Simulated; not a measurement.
# Nb2B3: one candidate of a structure search, part 2 of 3

The task: take a trial cell of Nb2B3 to zero force and stress.

DFT PBE, scalar-relativistic, plane waves, PAW.

## (3) Coarse relaxation

input.yaml: that of step 2 with these lines changed.

```diff
@@ -24 +24,6 @@
   eigenvalues: true
+relax:
+  adjacent_minimum: "off"
+  f_tol: 0.04
+  max_steps: 70
+  cell: { stress_tol: 0.4 }
```

On the command line:

```sh
$ dft run input.yaml --threads 1 --pin off --max-ram 2560MiB --backend cpu --events-out ev --progress --plain --runs-dir out
```

The program printed:

```text
Warning: RAYON_NUM_THREADS=1 ignored (pool sized by the plan → 1); use --threads N
Engine: dft, aarch64-unknown-linux-gnu
Pseudopotentials: kind: paw
Pseudopotential: Nb, paw, valence charge 13, recommended cutoff 420 eV (normal), Nb.paw
Pseudopotential: B, paw, valence charge 3, recommended cutoff 420 eV (normal), B.paw
Functional definition: PBE
  parameter kappa = 0.804
  parameter beta = 0.06672455060314922
  exchange = pbe_x(kappa = kappa, mu = beta*pi^2/3)
  correlation = pbe_c(beta = beta)
Crystal: 5 atoms, lattice volume = 64.455 Å³
Basis set: ecut = 420 eV, 1243 PW (Γ), exchange–correlation on 50×50×80 points (8 copies of the dense FFT grid, shifted against one another)
Bands: 23, of which v1, the nominal top of the filled ones, is band 18 counted from 1 (17 counted from 0)
Symmetry: 12 space group operations
Space group: P-6m2 (ITA 187), of the structure as read, at distance tolerance 4.0e-5 Å
k-points: 21 of 144 (time reversal used)
Non-local potential: Nb, projectors of the file, l = 0: 3, l = 1: 2, l = 2: 2, l = 3: 1
Non-local potential: B, projectors of the file, l = 0: 2, l = 1: 2, l = 2: 1
PAW form: soft (Blöchl's): semilocal exchange-correlation on the pseudo side does not see the compensation charge
PAW one-centre angular grid: Nb, 590 points (default); XC on 64 Gauss nodes
PAW one-centre angular grid: B, 110 points (default); XC on 64 Gauss nodes
Initial density: superposition of atomic densities (neutral atoms: chi_scale 0, normalization atom), corrected by the library's trained network
Initial wavefunctions: pseudopotential atomic-orbital guess
Functional: x = pbe(κ = 0.804, μ = 0.2195149727645171), c = pbe(β = 0.06672455060314922)
SCF iter   1: F=—  HF=-9557.505141 eV  |F-HF|=—  |Δ(HF+E_count)|=         —  Δρ=2.58e-2  dr2=7.49e-1  ethr=1.77e-3  ⟨swp⟩=6.4  Hψ=2292  notcnv=0
preconditioner: auto → LDOS  [metal: Δε(μ)=0.087 eV  Ē_g=6.466 eV  σ=0.100 eV  W_gap=0.46  n_scr=22 (ndim 8)  ℏωp=20.2 eV  f_vac=0.012  D(μ)=2.72/eV (n_scr^D=22)  β→1.0]
SCF iter   2: F=—  HF=-9557.327954 eV  |F-HF|=—  |Δ(HF+E_count)|=   1.77e-1  Δρ=1.09e-2  dr2=6.10e-2  ethr=1.77e-3  ⟨swp⟩=2.5  Hψ=1007  notcnv=0  defer=15
preconditioner: auto → Kerker (q_TF=auto, 2.464 Å⁻¹)  [metal: Δε(μ)=0.063 eV  Ē_g=6.458 eV  σ=0.100 eV  W_gap=0.34  n_scr=22 (ndim 8)  ℏωp=20.2 eV  f_vac=0.003  D(μ)=3.52/eV (n_scr^D=34)  β→0.5]
SCF iter   3: F=—  HF=-9557.315579 eV  |F-HF|=—  |Δ(HF+E_count)|=   1.24e-2  Δρ=3.12e-3  dr2=9.85e-3  ethr=1.74e-4  ⟨swp⟩=2.3  Hψ=719  notcnv=0  defer=15
SCF iter   4: F=—  HF=-9557.315127 eV  |F-HF|=—  |Δ(HF+E_count)|=   4.51e-4  Δρ=1.10e-3  dr2=9.64e-4  ethr=2.81e-5  ⟨swp⟩=1.8  Hψ=536  notcnv=0  defer=15
SCF iter   5: F=—  HF=-9557.315116 eV  |F-HF|=—  |Δ(HF+E_count)|=   1.12e-5  Δρ=2.47e-4  dr2=7.82e-5  ethr=2.75e-6  ⟨swp⟩=2.3  Hψ=626  notcnv=0  defer=15
SCF iter   6: F=—  HF=-9557.315154 eV  |F-HF|=—  |Δ(HF+E_count)|=   3.74e-5  Δρ=6.14e-5  dr2=3.81e-6  ethr=2.23e-7  ⟨swp⟩=2.0  Hψ=609  notcnv=0  defer=15
SCF iter   7: F=—  HF=-9557.315155 eV  |F-HF|=—  |Δ(HF+E_count)|=   9.68e-7  Δρ=1.55e-5  dr2=2.12e-7  ethr=1.09e-8  ⟨swp⟩=2.0  Hψ=636  notcnv=0  defer=15
SCF iter   8: F=-9557.315155 eV  HF=-9557.315155 eV  |F-HF|=1.43e-9  |Δ(HF+E_count)|=   8.63e-8  Δρ=3.98e-6  dr2=1.41e-8  ethr=2.86e-10  ⟨swp⟩=9.0  Hψ=1887  notcnv=0
SCF 1 converged in 8 iterations: F = -9557.315155 eV  dr2 = 1.41e-8
relax step   1: F+E_penalty+E_count = -9557.31515459 eV  Δ(F+E_penalty+E_count) = +0.000e0 eV  max|allowed force component| = 1.061e1 eV/Å  Δτ_max = 0.0000 Å  P = +48.182 GPa  Ω = 64.455 Å³  (8 SCF iters, dr2 threshold 1.00e-7 eV, accepted)
Crystal: 5 atoms, lattice volume = 71.170 Å³
Basis set: ecut = 420 eV, 1399 PW (Γ), exchange–correlation on 50×50×80 points (8 copies of the dense FFT grid, shifted against one another)
Initial density: handed on by an earlier stage of this run
Initial wavefunctions: those handed on with the density
SCF iter   1: F=—  HF=-9561.435060 eV  |F-HF|=—  |Δ(HF+E_count)|=         —  Δρ=3.41e-2  dr2=1.89e0  ethr=3.10e-3  ⟨swp⟩=7.8  Hψ=2423  notcnv=0
preconditioner: auto → LDOS  [metal: Δε(μ)=0.077 eV  Ē_g=5.958 eV  σ=0.100 eV  W_gap=0.36  n_scr=22 (ndim 8)  ℏωp=19.2 eV  f_vac=0.017  D(μ)=2.64/eV (n_scr^D=22)  β→1.0]
SCF iter   2: F=—  HF=-9561.077699 eV  |F-HF|=—  |Δ(HF+E_count)|=   3.57e-1  Δρ=1.48e-2  dr2=9.12e-2  ethr=3.10e-3  ⟨swp⟩=2.1  Hψ=908  notcnv=0  defer=14
SCF iter   3: F=—  HF=-9561.080484 eV  |F-HF|=—  |Δ(HF+E_count)|=   2.78e-3  Δρ=4.14e-3  dr2=2.49e-2  ethr=2.61e-4  ⟨swp⟩=2.0  Hψ=789  notcnv=0  defer=16
SCF iter   4: F=—  HF=-9561.076854 eV  |F-HF|=—  |Δ(HF+E_count)|=   3.63e-3  Δρ=1.58e-3  dr2=4.19e-3  ethr=7.10e-5  ⟨swp⟩=2.0  Hψ=576  notcnv=0  defer=16
SCF iter   5: F=—  HF=-9561.076083 eV  |F-HF|=—  |Δ(HF+E_count)|=   7.71e-4  Δρ=2.46e-4  dr2=9.62e-5  ethr=1.20e-5  ⟨swp⟩=2.0  Hψ=572  notcnv=0  defer=16
SCF iter   6: F=—  HF=-9561.076113 eV  |F-HF|=—  |Δ(HF+E_count)|=   3.00e-5  Δρ=5.34e-5  dr2=2.80e-6  ethr=2.75e-7  ⟨swp⟩=2.0  Hψ=630  notcnv=0  defer=16
SCF iter   7: F=-9561.076113 eV  HF=-9561.076113 eV  |F-HF|=1.35e-7  |Δ(HF+E_count)|=   1.53e-7  Δρ=1.48e-5  dr2=1.99e-7  ethr=1.43e-9  ⟨swp⟩=9.0  Hψ=2310  notcnv=0
SCF 2 converged in 7 iterations: F = -9561.076113 eV  dr2 = 1.99e-7
relax step   2: F+E_penalty+E_count = -9561.07611337 eV  Δ(F+E_penalty+E_count) = -3.761e0 eV  max|allowed force component| = 5.595e0 eV/Å  Δτ_max = 0.1429 Å  P = +19.544 GPa  Ω = 71.170 Å³  energy of the carried Pulay correction = -4.826e-3 eV  (7 SCF iters, dr2 threshold 5.00e-7 eV, accepted)
Crystal: 5 atoms, lattice volume = 76.414 Å³
Basis set: ecut = 420 eV, 1519 PW (Γ), exchange–correlation on 50×50×80 points (8 copies of the dense FFT grid, shifted against one another)
SCF iter   1: F=—  HF=-9562.149059 eV  |F-HF|=—  |Δ(HF+E_count)|=         —  Δρ=3.85e-2  dr2=2.12e0  ethr=3.10e-3  ⟨swp⟩=7.8  Hψ=2456  notcnv=0
preconditioner: auto → LDOS  [metal: Δε(μ)=0.021 eV  Ē_g=5.722 eV  σ=0.100 eV  W_gap=0.12  n_scr=22 (ndim 8)  ℏωp=18.5 eV  f_vac=0.019  D(μ)=2.93/eV (n_scr^D=22)  β→1.0]
SCF iter   2: F=—  HF=-9561.765915 eV  |F-HF|=—  |Δ(HF+E_count)|=   3.83e-1  Δρ=1.55e-2  dr2=1.92e-1  ethr=3.10e-3  ⟨swp⟩=2.0  Hψ=940  notcnv=0  defer=14
SCF iter   3: F=—  HF=-9561.741056 eV  |F-HF|=—  |Δ(HF+E_count)|=   2.49e-2  Δρ=3.64e-3  dr2=1.48e-2  ethr=5.48e-4  ⟨swp⟩=2.0  Hψ=799  notcnv=0  defer=15
SCF iter   4: F=—  HF=-9561.738763 eV  |F-HF|=—  |Δ(HF+E_count)|=   2.29e-3  Δρ=6.97e-4  dr2=4.76e-4  ethr=4.22e-5  ⟨swp⟩=1.7  Hψ=618  notcnv=0  defer=16
SCF iter   5: F=—  HF=-9561.738741 eV  |F-HF|=—  |Δ(HF+E_count)|=   2.25e-5  Δρ=9.34e-5  dr2=4.53e-6  ethr=1.36e-6  ⟨swp⟩=2.0  Hψ=638  notcnv=0  defer=16
SCF iter   6: F=—  HF=-9561.738742 eV  |F-HF|=—  |Δ(HF+E_count)|=   1.03e-6  Δρ=3.18e-5  dr2=8.30e-7  ethr=1.43e-9  ⟨swp⟩=9.6  Hψ=2399  notcnv=0
SCF iter   7: F=-9561.738742 eV  HF=-9561.738742 eV  |F-HF|=1.20e-8  |Δ(HF+E_count)|=   1.46e-7  Δρ=6.37e-6  dr2=2.67e-8  ethr=1.43e-9  ⟨swp⟩=4.1  Hψ=1512  notcnv=0
SCF 3 converged in 7 iterations: F = -9561.738742 eV  dr2 = 2.67e-8
relax step   3: F+E_penalty+E_count = -9561.73874183 eV  Δ(F+E_penalty+E_count) = -6.626e-1 eV  max|allowed force component| = 5.593e0 eV/Å  Δτ_max = 0.1533 Å  P = +10.587 GPa  Ω = 76.414 Å³  energy of the carried Pulay correction = -8.278e-3 eV  (7 SCF iters, dr2 threshold 5.00e-7 eV, accepted)
Crystal: 5 atoms, lattice volume = 80.574 Å³
Basis set: ecut = 420 eV, 1557 PW (Γ), exchange–correlation on 50×50×80 points (8 copies of the dense FFT grid, shifted against one another)
iter 1 solved again at ethr=1.97e-3 eV; its pass at ethr=3.10e-3 eV (dr2=6.90e-1 eV) is discarded
SCF iter   1: F=—  HF=-9562.389007 eV  |F-HF|=—  |Δ(HF+E_count)|=         —  Δρ=2.52e-2  dr2=6.93e-1  ethr=1.97e-3  ⟨swp⟩=1.0  Hψ=3045  notcnv=0
preconditioner: auto → LDOS  [metal: Δε(μ)=0.013 eV  Ē_g=5.322 eV  σ=0.100 eV  W_gap=0.07  n_scr=22 (ndim 8)  ℏωp=18.0 eV  f_vac=0.022  D(μ)=2.03/eV (n_scr^D=22)  β→1.0]
SCF iter   2: F=—  HF=-9562.293940 eV  |F-HF|=—  |Δ(HF+E_count)|=   9.51e-2  Δρ=1.62e-2  dr2=4.04e-1  ethr=1.97e-3  ⟨swp⟩=2.5  Hψ=817  notcnv=0
SCF iter   3: F=—  HF=-9562.195693 eV  |F-HF|=—  |Δ(HF+E_count)|=   9.82e-2  Δρ=2.28e-3  dr2=2.71e-3  ethr=1.15e-3  ⟨swp⟩=2.0  Hψ=883  notcnv=0  defer=17
SCF iter   4: F=—  HF=-9562.195838 eV  |F-HF|=—  |Δ(HF+E_count)|=   1.45e-4  Δρ=5.87e-4  dr2=2.39e-4  ethr=7.73e-6  ⟨swp⟩=2.0  Hψ=634  notcnv=0  defer=18
SCF iter   5: F=—  HF=-9562.195880 eV  |F-HF|=—  |Δ(HF+E_count)|=   4.17e-5  Δρ=1.35e-4  dr2=6.19e-6  ethr=6.82e-7  ⟨swp⟩=2.0  Hψ=604  notcnv=0  defer=18
SCF iter   6: F=-9562.195883 eV  HF=-9562.195883 eV  |F-HF|=5.37e-8  |Δ(HF+E_count)|=   3.07e-6  Δρ=1.88e-5  dr2=1.66e-7  ethr=1.43e-9  ⟨swp⟩=9.2  Hψ=2306  notcnv=0
SCF 4 converged in 6 iterations: F = -9562.195883 eV  dr2 = 1.66e-7
relax step   4: F+E_penalty+E_count = -9562.19588282 eV  Δ(F+E_penalty+E_count) = -4.571e-1 eV  max|allowed force component| = 1.039e0 eV/Å  Δτ_max = 0.0638 Å  P = +0.874 GPa  Ω = 80.574 Å³  energy of the carried Pulay correction = -1.084e-2 eV  (6 SCF iters, dr2 threshold 5.00e-7 eV, accepted)
Crystal: 5 atoms, lattice volume = 81.448 Å³
Basis set: ecut = 420 eV, 1605 PW (Γ), exchange–correlation on 50×50×80 points (8 copies of the dense FFT grid, shifted against one another)
iter 1 solved again at ethr=9.46e-5 eV; its pass at ethr=3.10e-3 eV (dr2=3.31e-2 eV) is discarded
SCF iter   1: F=—  HF=-9562.232530 eV  |F-HF|=—  |Δ(HF+E_count)|=         —  Δρ=4.85e-3  dr2=3.32e-2  ethr=9.46e-5  ⟨swp⟩=1.0  Hψ=2770  notcnv=0
preconditioner: auto → LDOS  [metal: Δε(μ)=0.007 eV  Ē_g=5.334 eV  σ=0.100 eV  W_gap=0.04  n_scr=22 (ndim 8)  ℏωp=17.9 eV  f_vac=0.017  D(μ)=2.74/eV (n_scr^D=22)  β→1.0]
SCF iter   2: F=—  HF=-9562.227434 eV  |F-HF|=—  |Δ(HF+E_count)|=   5.10e-3  Δρ=2.31e-3  dr2=7.09e-3  ethr=9.46e-5  ⟨swp⟩=2.0  Hψ=701  notcnv=0
SCF iter   3: F=—  HF=-9562.226126 eV  |F-HF|=—  |Δ(HF+E_count)|=   1.31e-3  Δρ=5.74e-4  dr2=4.50e-4  ethr=2.02e-5  ⟨swp⟩=2.0  Hψ=686  notcnv=0  defer=1
SCF iter   4: F=—  HF=-9562.226111 eV  |F-HF|=—  |Δ(HF+E_count)|=   1.59e-5  Δρ=1.46e-4  dr2=2.71e-5  ethr=1.29e-6  ⟨swp⟩=2.0  Hψ=618  notcnv=0  defer=1
SCF iter   5: F=-9562.226107 eV  HF=-9562.226107 eV  |F-HF|=1.60e-7  |Δ(HF+E_count)|=   3.40e-6  Δρ=2.69e-5  dr2=4.30e-7  ethr=1.43e-9  ⟨swp⟩=5.9  Hψ=2393  notcnv=0
SCF 5 converged in 5 iterations: F = -9562.226107 eV  dr2 = 4.30e-7
relax step   5: F+E_penalty+E_count = -9562.22610695 eV  Δ(F+E_penalty+E_count) = -3.022e-2 eV  max|allowed force component| = 1.098e-1 eV/Å  Δτ_max = 0.0177 Å  P = +0.195 GPa  Ω = 81.448 Å³  energy of the carried Pulay correction = -1.136e-2 eV  (5 SCF iters, dr2 threshold 5.00e-7 eV, accepted)
Crystal: 5 atoms, lattice volume = 81.395 Å³
iter 1 solved again at ethr=7.40e-7 eV; its pass at ethr=3.10e-3 eV (dr2=2.59e-4 eV) is discarded
SCF iter   1: F=—  HF=-9562.227430 eV  |F-HF|=—  |Δ(HF+E_count)|=         —  Δρ=5.47e-4  dr2=3.35e-4  ethr=7.40e-7  ⟨swp⟩=2.8  Hψ=2772  notcnv=0
preconditioner: auto → LDOS  [metal: Δε(μ)=0.053 eV  Ē_g=5.317 eV  σ=0.100 eV  W_gap=0.29  n_scr=22 (ndim 8)  ℏωp=17.9 eV  f_vac=0.017  D(μ)=2.74/eV (n_scr^D=22)  β→1.0]
SCF iter   2: F=—  HF=-9562.227440 eV  |F-HF|=—  |Δ(HF+E_count)|=   9.80e-6  Δρ=2.03e-4  dr2=6.12e-5  ethr=7.40e-7  ⟨swp⟩=2.0  Hψ=652  notcnv=0
SCF iter   3: F=—  HF=-9562.227432 eV  |F-HF|=—  |Δ(HF+E_count)|=   7.68e-6  Δρ=4.25e-5  dr2=3.12e-6  ethr=1.75e-7  ⟨swp⟩=2.4  Hψ=765  notcnv=0
SCF iter   4: F=-9562.227432 eV  HF=-9562.227432 eV  |F-HF|=3.49e-8  |Δ(HF+E_count)|=   4.29e-7  Δρ=8.54e-6  dr2=5.73e-8  ethr=1.43e-9  ⟨swp⟩=5.4  Hψ=1944  notcnv=0
SCF 6 converged in 4 iterations: F = -9562.227432 eV  dr2 = 5.73e-8
relax step   6: F+E_penalty+E_count = -9562.22743200 eV  Δ(F+E_penalty+E_count) = -1.325e-3 eV  max|allowed force component| = 6.679e-3 eV/Å  Δτ_max = 0.0026 Å  P = +0.353 GPa  Ω = 81.395 Å³  energy of the carried Pulay correction = -1.133e-2 eV  (4 SCF iters, dr2 threshold 5.00e-7 eV, accepted)
Crystal: 5 atoms, lattice volume = 81.720 Å³
iter 1 solved again at ethr=1.76e-6 eV; its pass at ethr=3.10e-3 eV (dr2=6.18e-4 eV) is discarded
SCF iter   1: F=—  HF=-9562.227683 eV  |F-HF|=—  |Δ(HF+E_count)|=         —  Δρ=4.65e-4  dr2=6.30e-4  ethr=1.76e-6  ⟨swp⟩=2.1  Hψ=2631  notcnv=0
preconditioner: auto → LDOS  [metal: Δε(μ)=0.039 eV  Ē_g=5.295 eV  σ=0.100 eV  W_gap=0.22  n_scr=22 (ndim 8)  ℏωp=17.9 eV  f_vac=0.017  D(μ)=2.90/eV (n_scr^D=22)  β→1.0]
SCF iter   2: F=—  HF=-9562.227593 eV  |F-HF|=—  |Δ(HF+E_count)|=   9.03e-5  Δρ=2.02e-4  dr2=6.52e-5  ethr=1.76e-6  ⟨swp⟩=2.0  Hψ=648  notcnv=0
SCF iter   3: F=—  HF=-9562.227629 eV  |F-HF|=—  |Δ(HF+E_count)|=   3.60e-5  Δρ=5.07e-5  dr2=3.27e-6  ethr=1.86e-7  ⟨swp⟩=2.0  Hψ=666  notcnv=0
SCF iter   4: F=-9562.227628 eV  HF=-9562.227628 eV  |F-HF|=2.91e-7  |Δ(HF+E_count)|=   6.18e-7  Δρ=1.63e-5  dr2=4.05e-7  ethr=1.25e-9  ⟨swp⟩=5.8  Hψ=1992  notcnv=0
SCF 7 converged in 4 iterations: F = -9562.227628 eV  dr2 = 4.05e-7
relax step   7: F+E_penalty+E_count = -9562.22762761 eV  Δ(F+E_penalty+E_count) = -1.956e-4 eV  max|allowed force component| = 3.124e-3 eV/Å  Δτ_max = 0.0002 Å  P = -0.016 GPa  Ω = 81.720 Å³  energy of the carried Pulay correction = -1.152e-2 eV  (4 SCF iters, dr2 threshold 4.36e-7 eV, accepted)
Basis set: ecut = 420 eV, 1605 PW (Γ), exchange–correlation on 54×54×90 points (8 copies of the dense FFT grid, shifted against one another)
Initial wavefunctions: pseudopotential atomic-orbital guess (no wavefunctions were taken with the density)
iter 1 solved again at ethr=2.77e-7 eV; its pass at ethr=3.10e-3 eV (dr2=9.70e-5 eV) is discarded
SCF iter   1: F=—  HF=-9562.253519 eV  |F-HF|=—  |Δ(HF+E_count)|=         —  Δρ=5.09e-4  dr2=4.48e-5  ethr=2.77e-7  ⟨swp⟩=3.2  Hψ=3368  notcnv=0
preconditioner: auto → LDOS  [metal: Δε(μ)=0.050 eV  Ē_g=5.294 eV  σ=0.100 eV  W_gap=0.28  n_scr=22 (ndim 8)  ℏωp=17.9 eV  f_vac=0.017  D(μ)=2.89/eV (n_scr^D=22)  β→1.0]
SCF iter   2: F=—  HF=-9562.253792 eV  |F-HF|=—  |Δ(HF+E_count)|=   2.73e-4  Δρ=9.34e-5  dr2=2.17e-5  ethr=1.28e-7  ⟨swp⟩=2.0  Hψ=670  notcnv=0
SCF iter   3: F=—  HF=-9562.253789 eV  |F-HF|=—  |Δ(HF+E_count)|=   3.09e-6  Δρ=2.81e-5  dr2=7.84e-7  ethr=6.19e-8  ⟨swp⟩=2.0  Hψ=619  notcnv=0
SCF iter   4: F=—  HF=-9562.253791 eV  |F-HF|=—  |Δ(HF+E_count)|=   1.89e-6  Δρ=1.03e-5  dr2=1.92e-7  ethr=2.24e-9  ⟨swp⟩=2.0  Hψ=662  notcnv=0
SCF iter   5: F=—  HF=-9562.253791 eV  |F-HF|=—  |Δ(HF+E_count)|=   2.50e-8  Δρ=3.96e-6  dr2=3.36e-8  ethr=5.47e-10  ⟨swp⟩=2.0  Hψ=611  notcnv=0
SCF iter   6: F=-9562.253791 eV  HF=-9562.253791 eV  |F-HF|=1.13e-9  |Δ(HF+E_count)|=   3.52e-9  Δρ=9.36e-7  dr2=1.43e-9  ethr=9.14e-12  ⟨swp⟩=3.9  Hψ=1781  notcnv=0
SCF 8 converged in 6 iterations: F = -9562.253791 eV  dr2 = 1.43e-9
relax step   8: F+E_penalty+E_count = -9562.25379064 eV  Δ(F+E_penalty+E_count) = -2.616e-2 eV  max|allowed force component| = 3.400e-3 eV/Å  Δτ_max = 0.0000 Å  P = +0.278 GPa  Ω = 81.720 Å³  stress off target by 3.08e-1 GPa  SCF on the basis re-selected at this cell (its energy is not comparable with the rows above)  (6 SCF iters)
basis re-selected at this cell: Δ(F+E_penalty+E_count) = -2.616e-2 eV, ΔP = +0.294 GPa vs the last step (what re-selecting the basis moved, of the pressure what is left beyond the Pulay correction that the steps carried, after the strain that the cell walked since its last selection, with what the two solves' SCF thresholds leave and, on support functions, any second-order correction that the steps lacked; it is no measure of the basis error at this ecutwfc). The dense FFT grid was sized anew with the basis: this SCF ran on 27×27×45 points, the steps before it on 25×25×40, so part of this shift can come from that change (see relax.cell in the input reference). This SCF's stress stands 3.08e-1 GPa from its target on what of the cell is left free (relax.cell.stress_tol is 4.00e-1 GPa) and its largest allowed force component is 3.40e-3 eV/Å (relax.f_tol is 4.00e-2 eV/Å): within both
SCF converged after 6 iterations
Free energy (F): -9562.253791 eV
Harris-Foulkes:  -9562.253791 eV  (|F-HF|=1.13e-9)
Internal energy: -9562.239335 eV  (E = F + TS)
E sigma→0 (E₀):  -9562.246563 eV
Entropy (-TS):   -0.014456 eV (-2.891 meV/atom)
Fermi energy:    9.055795 eV
--- Per-component energies (eV) ---
  E_band       = -322.346692
  E_kinetic    = 923.977780
  E_local      = -3033.902974  (includes V_loc(G=0)·N_el)
  E_nonlocal   = 287.438140
  E_hartree    = 1128.965797
  E_xc         = -439.681604
  E_vxc        = -530.269469  (∫ρ·V_xc dr)
  E_paw        = -6385.790455  (= ΣΔE_a)
  E_vpaw       = -227.520429  (= ΣTr[D̂ρ^β])
  E_aug_tail   = 0.000007  (compensation charges beyond the density's cutoff)
  E_ewald      = -2043.246026
  E_smearing   = -0.014456  (= −TS)
  E_closure    = 0.000000  (closes the sum)
  Σ components = -9562.253791   (vs F -9562.253791, Δ=0.00e0)
--- Forces (eV/Å), atoms counted from 1 ---
  atom   1  Nb    -0.00000000     0.00000000     0.00000000
  atom   2  Nb     0.00000000    -0.00000000    -0.00000000
  atom   3  B      0.00000000    -0.00000000     0.00340031
  atom   4  B      0.00000000    -0.00000000    -0.00340031
  atom   5  B     -0.00000000     0.00000000     0.00000000
  max |Σ_I F_I| component: 4.00e-17 eV/Å
--- Stress (GPa, compression-positive) ---
        0.308233       0.000000      -0.000000
        0.000000       0.308233       0.000000
       -0.000000       0.000000       0.218178
  P = ⅓ Tr σ = 0.2782 GPa (2.782 kbar)
--- Band table (eV; the first three rows and the last of 21) ---
  k-point 0: bands = ["-45.6874", "-44.0941", "-22.8752", "-22.8752", "-21.6999", "-20.4476", "-19.6671", "-19.6671", "-1.0331", "4.9187", "5.5271", "6.4587", "7.6378", "7.6954", "7.6954", "7.8804", "7.8804", "9.7457", "9.7457", "11.2256", "11.2256", "12.1760", "12.1760"]
  k-point 1: bands = ["-45.6874", "-44.0941", "-22.8752", "-22.8752", "-21.7000", "-20.4476", "-19.6671", "-19.6671", "-0.9189", "3.6664", "6.4056", "6.9024", "7.0520", "7.0520", "8.0326", "8.8154", "8.8154", "9.7680", "9.7680", "10.8856", "11.1789", "11.1789", "11.7783"]
  k-point 2: bands = ["-45.6874", "-44.0941", "-22.8752", "-22.8752", "-21.7002", "-20.4476", "-19.6671", "-19.6671", "-0.7889", "3.0367", "6.4245", "6.7967", "6.7967", "7.3176", "9.0831", "9.4707", "9.4707", "9.7630", "9.7630", "9.9356", "11.0989", "11.0989", "11.5650"]
  k-point 20: bands = ["-45.2210", "-44.6404", "-23.3117", "-21.4517", "-21.3806", "-21.0117", "-20.7998", "-19.0255", "0.8303", "2.7959", "4.6216", "4.7556", "5.0451", "6.9742", "7.9844", "8.1639", "8.9659", "9.0299", "9.5826", "10.8046", "11.4864", "13.0351", "13.1772"]
--- Relaxed structure (7 steps of the walk, 7 accepted, 1 SCFs on fresh bases) ---
  F+E_penalty+E_count = -9562.25379064 eV   max|allowed force component| = 3.400e-3 eV/Å   (the final SCF, on the basis selected at the relaxed cell)
  cell:  # Å, volume = 81.7198 Å³
    - [3.9591211861475837, 3.1507215572487013e-9, -8.319879977220929e-27]
    - [-1.9795605958023965, 3.428699522289626, -9.053922621710361e-18]
    - [9.350882937473026e-33, -1.6301833617090278e-17, 6.020033376099291]
  atoms:
    - { symbol: Nb, position: [0.33333333333333315, 0.6666666666666665, 0.5] }
    - { symbol: Nb, position: [7.401487216851996e-18, -1.1842379216090952e-17, 0.5] }
    - { symbol: B, position: [0.33333333333333315, 0.6666666666666665, 0.8699566075946312] }
    - { symbol: B, position: [0.33333333333333315, 0.6666666666666665, 0.13004339240536864] }
    - { symbol: B, position: [7.401487216852e-18, -1.1842379216090946e-17, -4.90706447166611e-19] }
```

It took 24 s on 1 thread of Arm Neoverse V2, shared host; peak memory 0.34 GiB.

The steps of the relaxation:

```
step  E - E(step 1) (eV/cell)  largest force component (eV/Å)  pressure (GPa)  volume (Å³)
   1                   0.0000                         10.6056           48.18        64.45
   2                  -3.7610                          5.5945           19.54        71.17
   3                  -4.4236                          5.5927           10.59        76.41
   4                  -4.8807                          1.0387            0.87        80.57
   5                  -4.9110                          0.1098            0.19        81.45
   6                  -4.9123                          0.0067            0.35        81.40
   7                  -4.9125                          0.0031           -0.02        81.72
   8                  -4.9386                          0.0034            0.28        81.72
```

Step 1 is the start. Step 8 repeats the geometry before it on a plane-wave basis chosen anew for that cell, so its energy need not be comparable with the rows above.

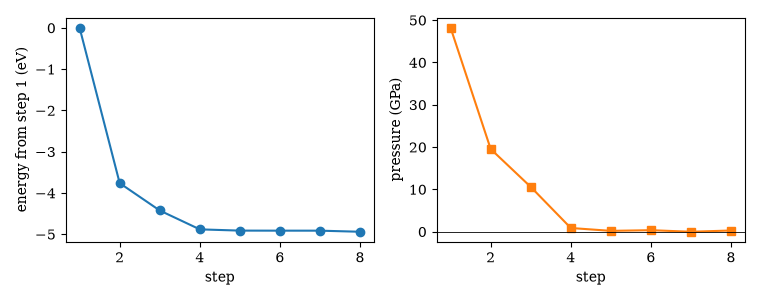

Energy and pressure along the relaxation.

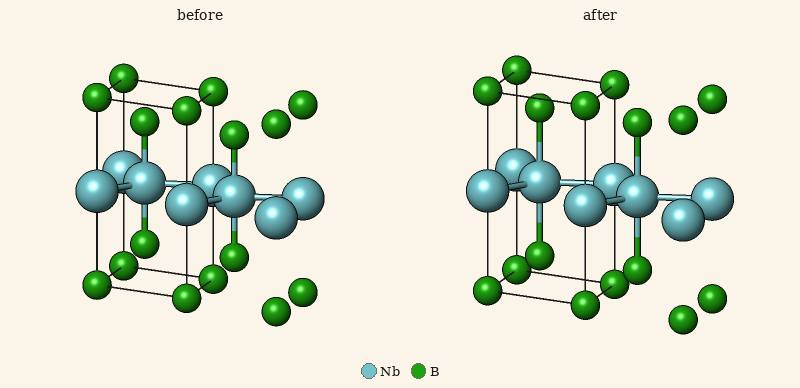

Before and after, at one scale.

|  | before | after | change |
| --- | --- | --- | --- |
| a (Å) | 3.627 | 3.959 | +9.1 % |
| b (Å) | 3.627 | 3.959 | +9.1 % |
| c (Å) | 5.656 | 6.020 | +6.4 % |
| volume (Å³/atom) | 12.89 | 16.34 | +26.8 % |
| shortest distance (Å) | 1.845 | 1.566 | -15.2 % |
| space group (0.01 Å) | P-6m2 | P-6m2 | same |

The run keeps the 12 symmetry operations of the start, so it could not have lowered the symmetry.

(Continued in part 3 of 3.)
